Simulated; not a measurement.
## Geometry relaxation, with input and output: GeH6O2 (part 1 of 2)

The run: geometry relaxation of GeH6O2. Method and program: RHF/def2-SVPD.

The input holds or restrains some coordinates. It belongs to a series of runs on one base structure; here: pulled along the bonds that form and break, towards end A.

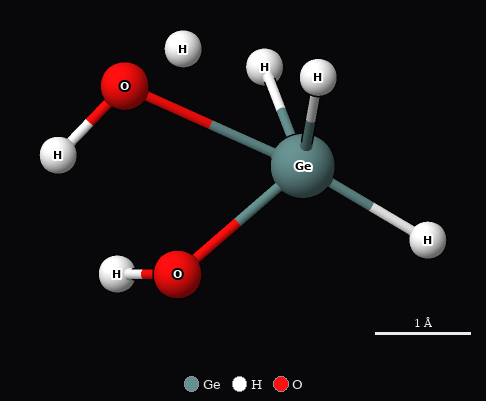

Fig. 1: The structure as given in the input (ball-and-stick view, seen at a tilt). Sticks mark near contacts. Bond lengths as drawn: Ge–H 1.55 to 1.90 Å, Ge–O 1.77 to 2.07 Å and H–O 1.01 Å.

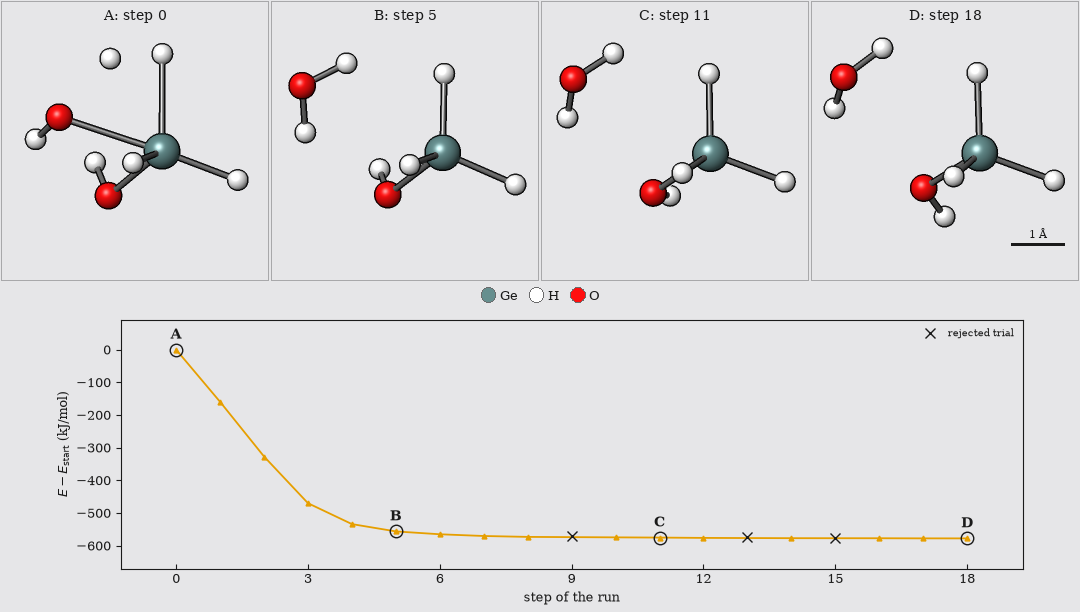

Fig. 2: Frames of the restrained relaxation (ball-and-stick view, seen at a tilt) above the curves, on which the letters mark them (the first geometry is step 0 here and step 1 in the log).

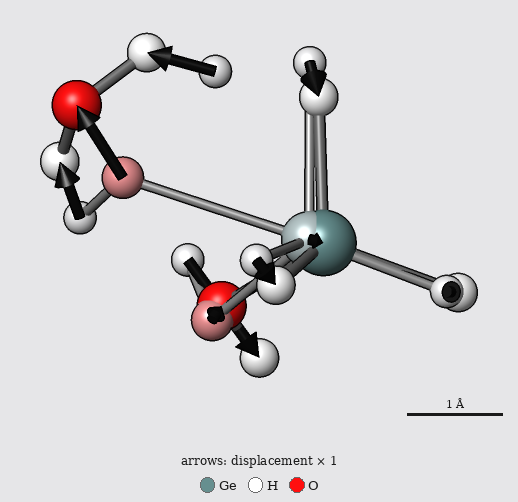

Fig. 3: Start (faint) and end (solid) with the displacements as black arrows, at true length (ball-and-stick view, seen at a tilt). The two geometries are laid on each other by the best rigid fit. The atom that moves furthest after the best rigid fit is H6 (1.28 Å). Largest moves by element: H 1.28 Å, O 0.91 Å, Ge 0.16 Å. Among the contacts that change: Ge1–O7 2.070 → 2.975 Å, O7–H9 1.504 → 0.968 Å, Ge1–H2 1.900 → 1.543 Å, O5–H6 1.010 → 0.944 Å. New bonds form: O7–H9 (1.50 → 0.97 Å). Bonds break: Ge1–O7 (2.07 → 2.97 Å). Among the angles that change: Ge1–O5–H6 109.5° → 117.1°, H2–Ge1–O5 109.5° → 106.4°, H2–Ge1–H3 109.5° → 111.6°. Over 18 geometry steps the energy falls by 577.6 kJ/mol. Largest force component: 6.6 eV/Å at the start, 1.2 eV/Å at the end. The line search rejected the trial steps at points 9, 13, 15 (counted from 0) and went back. (Atoms are counted from 1 in the order of the input.)

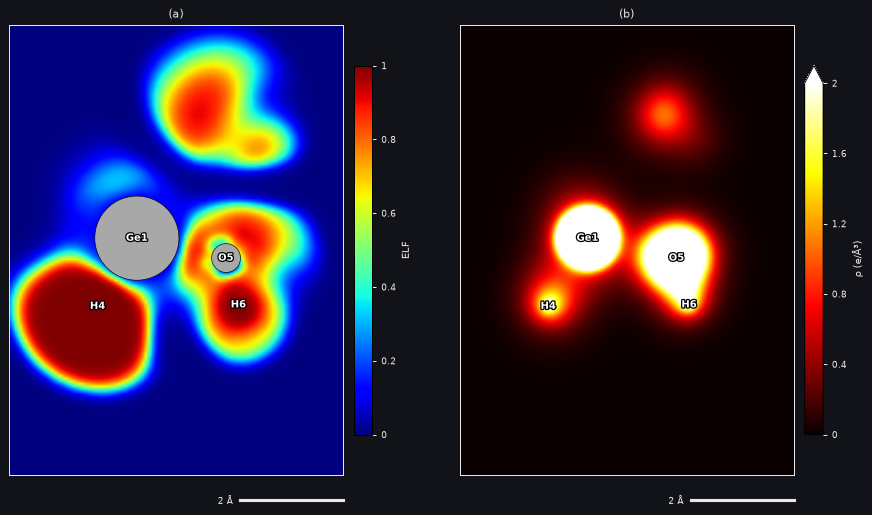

Fig. 4: (a) ELF; (b) electron density on the plane of atoms Ge1, O5 and H6. Grey discs, where drawn, cover atomic cores. Ge–O (1.78 Å): ρ at the midpoint is about 0.92 e/Å³; the ELF peaks at about 0.85 in the valence shell of O, 0.6 Å from its nucleus, and is about 0.30 at the midpoint.

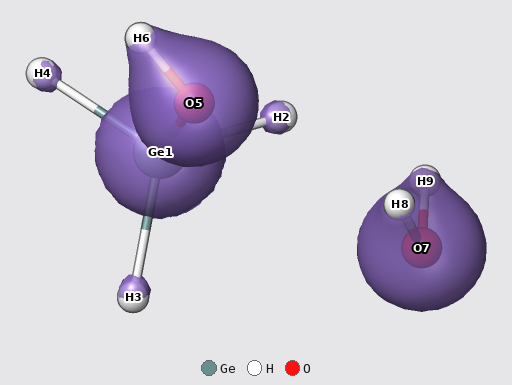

Fig. 5: Isosurface of the total electron density at 1.5 e/Å³ (purple), seen at an oblique angle. At this value the surface falls into six separate pieces. It is pinched off along the Ge···O (2.97 Å), Ge–O (1.78 Å) and Ge–H (1.52 Å) contacts. On the grid the lowest density along these lines, outside the cores, is 0.08 e/Å³ (Ge···O, 2.97 Å), 0.88 e/Å³ (Ge–O, 1.78 Å), 2.5 e/Å³ (O–H, 0.94 Å) and 0.92 e/Å³ (Ge–H, 1.52 Å).

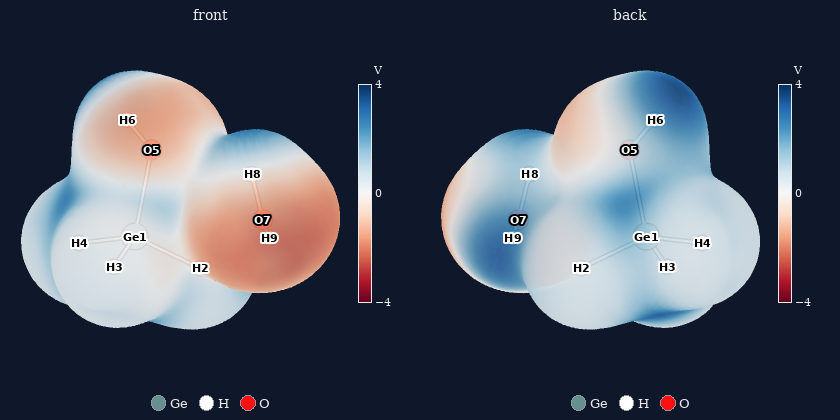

Fig. 6: The electrostatic potential painted on the density surface at 0.004 e/bohr³, seen at a tilt and from behind; the colour scale runs from red (negative) to blue (positive).

The input and output of the run follow.

## Input
```yaml
crystal:
  periodic: [false, false, false]
  atoms:
    - { symbol: Ge, position_ang: [0.0, 0.0, 0.0] }
    - { symbol: H, position_ang: [0.0, 0.0, 1.9] }
    - { symbol: H, position_ang: [1.4616, 0.0, -0.5162] }
    - { symbol: H, position_ang: [-0.73, 1.2648, -0.5162] }
    - { symbol: O, position_ang: [-0.8337, -1.4443, -0.5894] }
    - { symbol: H, position_ang: [-1.2883, -1.91, 0.183] }
    - { symbol: O, position_ang: [0.7702, -1.8071, 0.6527] }
    - { symbol: H, position_ang: [0.1354, -2.5529, 0.4061] }
    - { symbol: H, position_ang: [0.3897, -0.9142, 1.8011] }
basis:
  gaussian: { orbitals: def2-SVPD }
hamiltonian:
  xc: hf
relax:
  f_tol: 0.15
  max_steps: 25
  restrain:
    - { distance: [0, 6], at: 2.97, k: 30.0 }
    - { distance: [8, 1], at: 1.86, k: 30.0 }
    - { distance: [0, 1], at: 1.55, k: 30.0 }
    - { distance: [8, 6], at: 1.01, k: 30.0 }
output:
  orbitals: {}
```

Launched with:
```bash
dft run input.yaml --threads 2 --pin off --max-ram 3072MiB --backend cpu --events-out ev --progress --plain --runs-dir out
```

## The program's output
```
The last accepted step is kept in [file] (removed where the run ends without a failure and the disk answers)
Engine: dft, x86_64-unknown-linux-gnu
Functional definition: HF
  exchange = exact_x
  correlation = 0
1345 factors; integrals over basis functions are off by at most 4.2e-4 eV
mean field evaluation 1: about -60620.9546 eV, gradient 5.4e1 eV
mean field evaluation 2: about -60620.9839 eV, gradient 5.4e1 eV
mean field evaluation 4: about -60626.9987 eV, gradient 4.1e0 eV
mean field evaluation 8: about -60627.0569 eV, gradient 4.4e-1 eV
mean field -60627.05778156 eV, -2228.0032789766 hartree, gradient 1.6e-5 eV, S^2 0.000000; 0 other end points of the search recorded, 0 dependent functions left out
the calculation of the forces begins
reference -60627.05778156 eV, -2228.0032789766 hartree; 27, 27 occupied and 105, 105 virtual orbitals, 1345 factors
relax step   1: F+E_penalty+E_count = -60627.05778156 eV  Δ(F+E_penalty+E_count) = +0.000e0 eV  max|allowed force component| = 6.646e0 eV/Å  E_restraint = 28.77030179 eV  max|allowed force component, restraints' pulls added| = 3.288e1 eV/Å  Δτ_max = 0.0000 Å  (37 SCF iters, accepted)
  distance Ge 0 - O 6 = 2.0700 Å
  distance H 8 - H 1 = 0.9987 Å
  distance Ge 0 - H 1 = 1.9000 Å
  distance H 8 - O 6 = 1.5036 Å
these checks for a lower state are left out or cut short: starts, cluster_reference, orbital_swaps, neighbouring_geometries, increment
1345 factors; integrals over basis functions are off by at most 1.1e-3 eV
mean field evaluation 16: about -60628.6759 eV, gradient 6.4e-2 eV
mean field -60628.71247846 eV, -2228.0640879659 hartree, gradient 1.9e-5 eV, S^2 0.000000; 0 other end points of the search recorded, 0 dependent functions left out
[... from here on the field's lines of each further geometry are left out, up to the last ...]
relax step   2: F+E_penalty+E_count = -60628.71247846 eV  Δ(F+E_penalty+E_count) = -1.655e0 eV  max|allowed force component| = 4.889e0 eV/Å  E_restraint = 13.58920180 eV  max|allowed force component, restraints' pulls added| = 2.503e1 eV/Å  Δτ_max = 0.1950 Å  (39 SCF iters, accepted)
relax step   3: F+E_penalty+E_count = -60630.44667952 eV  Δ(F+E_penalty+E_count) = -1.734e0 eV  max|allowed force component| = 4.776e0 eV/Å  E_restraint = 4.87794563 eV  max|allowed force component, restraints' pulls added| = 1.424e1 eV/Å  Δτ_max = 0.1949 Å  (40 SCF iters, accepted)
relax step   4: F+E_penalty+E_count = -60631.92788144 eV  Δ(F+E_penalty+E_count) = -1.481e0 eV  max|allowed force component| = 3.260e0 eV/Å  E_restraint = 0.82811320 eV  max|allowed force component, restraints' pulls added| = 7.255e0 eV/Å  Δτ_max = 0.1955 Å  (39 SCF iters, accepted)
relax step   5: F+E_penalty+E_count = -60632.59076669 eV  Δ(F+E_penalty+E_count) = -6.629e-1 eV  max|allowed force component| = 1.910e0 eV/Å  E_restraint = 0.05259605 eV  max|allowed force component, restraints' pulls added| = 2.005e0 eV/Å  Δτ_max = 0.1947 Å  (29 SCF iters, accepted)
relax step   6: F+E_penalty+E_count = -60632.82308242 eV  Δ(F+E_penalty+E_count) = -2.323e-1 eV  max|allowed force component| = 1.510e0 eV/Å  E_restraint = 0.03179924 eV  max|allowed force component, restraints' pulls added| = 1.510e0 eV/Å  Δτ_max = 0.1979 Å  (29 SCF iters, accepted)
relax step   7: F+E_penalty+E_count = -60632.91347844 eV  Δ(F+E_penalty+E_count) = -9.040e-2 eV  max|allowed force component| = 1.390e0 eV/Å  E_restraint = 0.02661029 eV  max|allowed force component, restraints' pulls added| = 3.615e-1 eV/Å  Δτ_max = 0.2000 Å  (29 SCF iters, accepted)
relax step   8: F+E_penalty+E_count = -60632.96843565 eV  Δ(F+E_penalty+E_count) = -5.496e-2 eV  max|allowed force component| = 1.166e0 eV/Å  E_restraint = 0.03198066 eV  max|allowed force component, restraints' pulls added| = 1.997e-1 eV/Å  Δτ_max = 0.1531 Å  (31 SCF iters, accepted)
relax step   9: F+E_penalty+E_count = -60632.99689095 eV  Δ(F+E_penalty+E_count) = -2.846e-2 eV  max|allowed force component| = 1.148e0 eV/Å  E_restraint = 0.03274882 eV  max|allowed force component, restraints' pulls added| = 1.973e-1 eV/Å  Δτ_max = 0.1400 Å  (31 SCF iters, accepted)
relax step  10: F+E_penalty+E_count = -60632.97540512 eV  Δ(F+E_penalty+E_count) = +2.149e-2 eV  max|allowed force component| = 2.132e0 eV/Å  E_restraint = 0.03225868 eV  max|allowed force component, restraints' pulls added| = 2.132e0 eV/Å  Δτ_max = 0.1952 Å  (31 SCF iters, rejected (line search))
relax step  11: F+E_penalty+E_count = -60633.01159024 eV  Δ(F+E_penalty+E_count) = -1.470e-2 eV  max|allowed force component| = 1.146e0 eV/Å  E_restraint = 0.03243889 eV  max|allowed force component, restraints' pulls added| = 9.418e-2 eV/Å  Δτ_max = 0.0976 Å  (32 SCF iters, accepted)
relax step  12: F+E_penalty+E_count = -60633.01865532 eV  Δ(F+E_penalty+E_count) = -7.065e-3 eV  max|allowed force component| = 1.151e0 eV/Å  E_restraint = 0.03235042 eV  max|allowed force component, restraints' pulls added| = 6.979e-1 eV/Å  Δτ_max = 0.0976 Å  (32 SCF iters, accepted)
relax step  13: F+E_penalty+E_count = -60633.02885457 eV  Δ(F+E_penalty+E_count) = -1.020e-2 eV  max|allowed force component| = 1.116e0 eV/Å  E_restraint = 0.03277979 eV  max|allowed force component, restraints' pulls added| = 2.486e-1 eV/Å  Δτ_max = 0.1500 Å  (32 SCF iters, accepted)
relax step  14: F+E_penalty+E_count = -60632.99990469 eV  Δ(F+E_penalty+E_count) = +2.895e-2 eV  max|allowed force component| = 1.618e0 eV/Å  E_restraint = 0.03193652 eV  max|allowed force component, restraints' pulls added| = 1.165e0 eV/Å  Δτ_max = 0.1960 Å  (31 SCF iters, rejected (line search))
relax step  15: F+E_penalty+E_count = -60633.03773044 eV  Δ(F+E_penalty+E_count) = -8.876e-3 eV  max|allowed force component| = 1.141e0 eV/Å  E_restraint = 0.03171526 eV  max|allowed force component, restraints' pulls added| = 1.293e-1 eV/Å  Δτ_max = 0.0980 Å  (31 SCF iters, accepted)
relax step  16: F+E_penalty+E_count = -60633.03113557 eV  Δ(F+E_penalty+E_count) = +6.595e-3 eV  max|allowed force component| = 1.191e0 eV/Å  E_restraint = 0.03064736 eV  max|allowed force component, restraints' pulls added| = 1.089e0 eV/Å  Δτ_max = 0.0967 Å  (31 SCF iters, rejected (line search))
relax step  17: F+E_penalty+E_count = -60633.03990285 eV  Δ(F+E_penalty+E_count) = -2.172e-3 eV  max|allowed force component| = 1.162e0 eV/Å  E_restraint = 0.03133598 eV  max|allowed force component, restraints' pulls added| = 4.104e-1 eV/Å  Δτ_max = 0.0470 Å  (33 SCF iters, accepted)
relax step  18: F+E_penalty+E_count = -60633.04361687 eV  Δ(F+E_penalty+E_count) = -3.714e-3 eV  max|allowed force component| = 1.166e0 eV/Å  E_restraint = 0.03158300 eV  max|allowed force component, restraints' pulls added| = 1.983e-1 eV/Å  Δτ_max = 0.0500 Å  (32 SCF iters, accepted)
the calculation of the forces begins
reference -60633.04429315 eV, -2228.2232792197 hartree; 27, 27 occupied and 105, 105 virtual orbitals, 1343 factors
relax step  19: F+E_penalty+E_count = -60633.04429315 eV  Δ(F+E_penalty+E_count) = -6.763e-4 eV  max|allowed force component| = 1.151e0 eV/Å  E_restraint = 0.03104999 eV  max|allowed force component, restraints' pulls added| = 1.128e-1 eV/Å  Δτ_max = 0.0750 Å  (30 SCF iters, accepted)
  distance Ge 0 - O 6 = 2.9749 Å
  distance H 8 - H 1 = 1.8743 Å
  distance Ge 0 - H 1 = 1.5432 Å
  distance H 8 - O 6 = 0.9676 Å
1343 factors; integrals over basis functions are off by at most 9.7e-4 eV
mean field -60633.04429315 eV, -2228.2232792197 hartree, gradient 1.3e-5 eV, S^2 0.000000; 1 other end points of the search recorded, 0 dependent functions left out
the calculation of the forces begins
reference -60633.04429315 eV, -2228.2232792197 hartree; 27, 27 occupied and 105, 105 virtual orbitals, 1343 factors
Total energy: -60633.04429315 eV, -2228.2232792197 hartree
Atom 0 at    -0.108355     0.129452    -0.000248 Å, force    -0.031260     0.136569     0.155572 eV/Å
Atom 1 at     0.124328     0.105396     1.525138 Å, force    -0.188247     0.395447    -0.286903 eV/Å
Atom 2 at     1.207140     0.150692    -0.766606 Å, force    -0.000429     0.006298    -0.014517 eV/Å
Atom 3 at    -1.003072     1.316851    -0.388717 Å, force    -0.005094    -0.000104     0.003005 eV/Å
Atom 4 at    -0.996502    -1.365214    -0.399149 Å, force    -0.112830    -0.011485    -0.022722 eV/Å
Atom 5 at    -1.862099    -1.267389    -0.762126 Å, force     0.108823    -0.007059     0.024081 eV/Å
Atom 6 at     1.224334    -2.191019     1.299423 Å, force    -0.495464     0.615680     0.952460 eV/Å
Atom 7 at     0.511912    -2.651004     0.879277 Å, force     0.017634     0.015842     0.000248 eV/Å
Atom 8 at     0.807213    -1.591465     1.934108 Å, force     0.706869    -1.151188    -0.811226 eV/Å
Dipole moment:    -0.482873     0.359217    -0.034923 e Å
```

Timing: the run behind this (9 atoms in its input) took 64 s (wall time) on 2 threads of Intel Xeon Platinum 8259CL (Skylake/Cascade Lake), with a peak memory of 0.32 GiB. The host was shared with other jobs. The program was a development build.
